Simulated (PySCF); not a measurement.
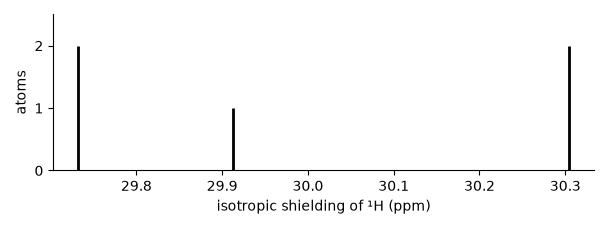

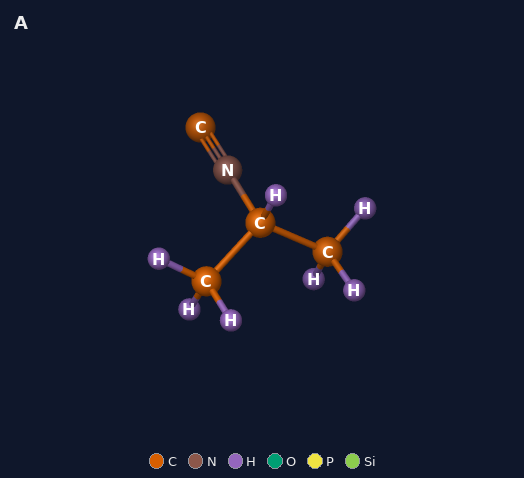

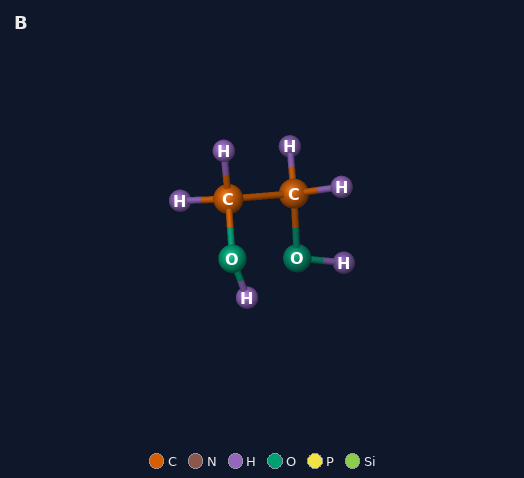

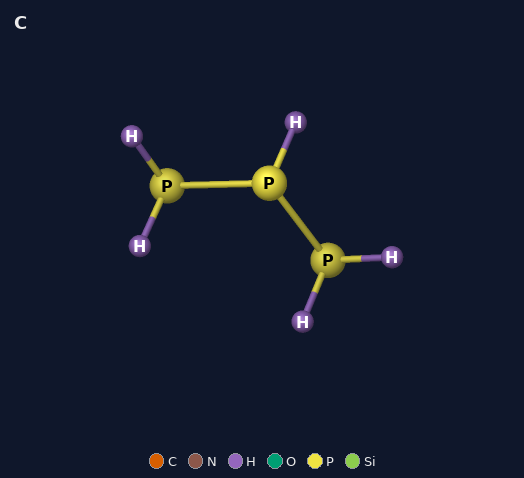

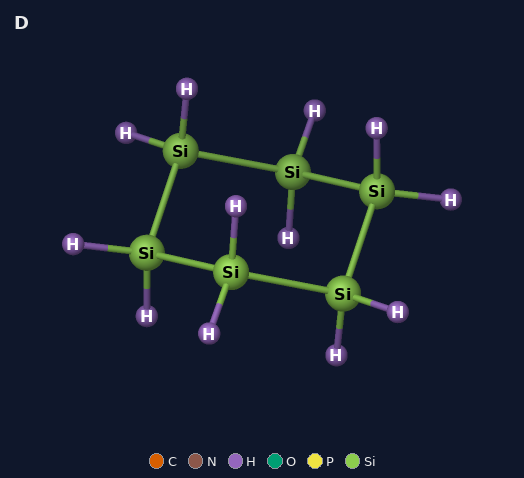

The sticks are computed shieldings of one of the molecules, for one fixed geometry (PBE0-D3(BJ)/def2-SVP) with near-equal lines merged to their mean. Low shielding means a high chemical shift. Method: GIAO PBE0/6-31G NMR shielding, non-relativistic, gas phase (PySCF 2.14.0).

**Which molecule gives this pattern?**

C, `PPP`. Its 5 H atoms give lines at 29.73 (2 atoms), 29.91, 30.30 (2 atoms) ppm.

Run times: 4 timed runs behind this (PBE0/6-31G NMR shielding; inputs of 8 to 18 atoms) needed 2.3 to 14 s of wall time each, on one thread of Arm Neoverse V1 (where recorded). Some hosts were shared, so the times are rough.
